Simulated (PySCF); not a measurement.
# FHgO (Hg(O)(F)-): the cost of one run

The runs use PySCF 2.14.0; PBE0, Hg def2-SVP with ECP60, O def2-SVP, F def2-SVP; scalar-relativistic core potentials, no spin–orbit coupling.

1 further run of the same task is left out (for a known fault of the program).

**1. The system as given**

3 atoms, charge -1, spin multiplicity 1.

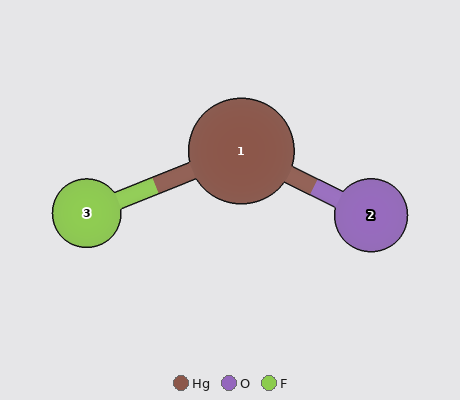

Start geometry, drawn with mercury brown, oxygen purple, fluorine green; atoms are numbered from 1 in the order of the file.

Geometry (Å):

```
Hg    0.0000    0.0000    0.0000
O     1.3914    0.0000    0.6227
F    -1.6014    0.0000    0.7167
```

Formal oxidation states: Hg +2.

**2. SCF at the start, singlet**

Input file run.py (the lines that set the calculation):

```python
mol = gto.M(atom='''
Hg     0.00000     0.00000     0.00000
O      1.39140     0.00000     0.62270
F     -1.60140     0.00000     0.71670''',
    basis={'Hg': 'def2-SVP', 'O': 'def2-SVP', 'F': 'def2-SVP'},
    ecp={'Hg': 'def2-SVP'},
    charge=-1, spin=0)
mf = dft.RKS(mol, xc='PBE0')
mf.grids.atom_grid = (50, 194)
mf = mf.density_fit()  # fitting sets: Hg def2-universal-JKFIT, O def2-universal-JKFIT, F def2-universal-JKFIT
mf.conv_tol = 1e-08; mf.max_cycle = 55
mf.kernel(dm0)  # dm0: free metal ions and neutral atoms
```

Run with:

```sh
$ OMP_NUM_THREADS=2 python run.py
```

Q: Estimate wall time and peak memory on 2 threads of Arm Neoverse V2, shared host.

About 1.1 s, with a peak of 0.27 GiB.
